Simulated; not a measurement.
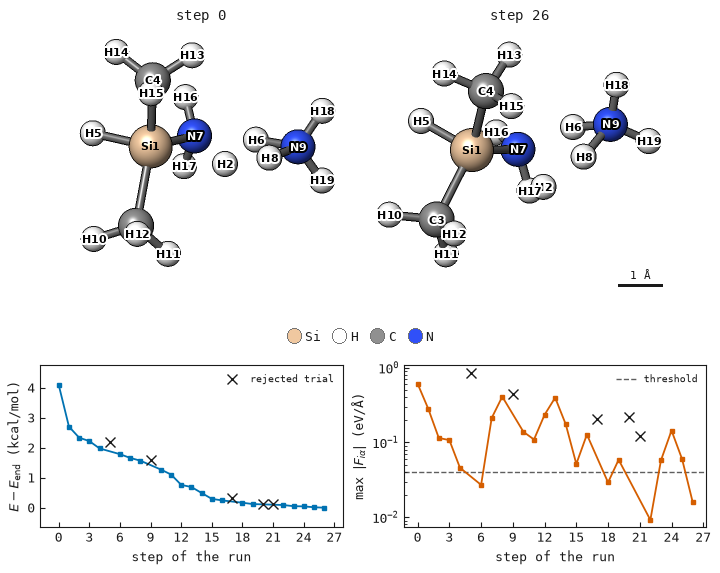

First and last geometry of a constrained relaxation of C2H14N2Si, with the history of the run. A ball-and-stick model, seen at a tilt.

The reaction that was planned forms Si1–N7, H6–N9, H2–H8 and breaks Si1–H2, H6–N7, H8–N9 (atoms numbered from 1 in input order).

Theory: RKS PBE0-D4/def2-SVP. (held fixed: the distance between atoms 1 (Si) and 7 (N), the distance between atoms 6 (H) and 9 (N), the distance between atoms 2 (H) and 8 (H), the distance between atoms 1 (Si) and 2 (H), the distance between atoms 6 (H) and 7 (N), the distance between atoms 8 (H) and 9 (N), counting from 1; force threshold 0.04 eV/Å; at most 150 steps)

Q: Read the history and describe the run.

A: It converged. Over 21 accepted moves (26 points after the start) the energy falls by 4.09 kcal/mol. The largest force component left free by the constraints goes from 0.61 to 0.016 eV/Å. The line search rejected the trial steps at points 5, 9, 17, 20, 21 of the run, counted from 0. The forces were under the threshold at step 6 (counted from 0), but the run went on from there. The atom that moves furthest after the best rigid fit is H15 (1.04 Å). Largest moves by element: H 1.04 Å, N 0.57 Å, C 0.43 Å, Si 0.19 Å. Among the contacts that change: C3–H10 1.085 → 1.102 Å, Si1–C3 1.904 → 1.887 Å, Si1–H5 1.526 → 1.540 Å, N7–H16 1.010 → 1.021 Å. Among the angles between lasting bonds that change: C3–Si1–C4 131.2° → 118.9°, C3–Si1–N7 112.9° → 120.1°, C4–Si1–N7 111.8° → 116.3°. Among other motions, groups turn about Si1–N7 by about 55°, Si1–C4 by about 45°, Si1–C3 by about 25°. The run took roughly 4 core-minutes on a shared host.

Hardware used: 5 threads of AMD EPYC 7R13. The machine was shared, and the program was a development build.
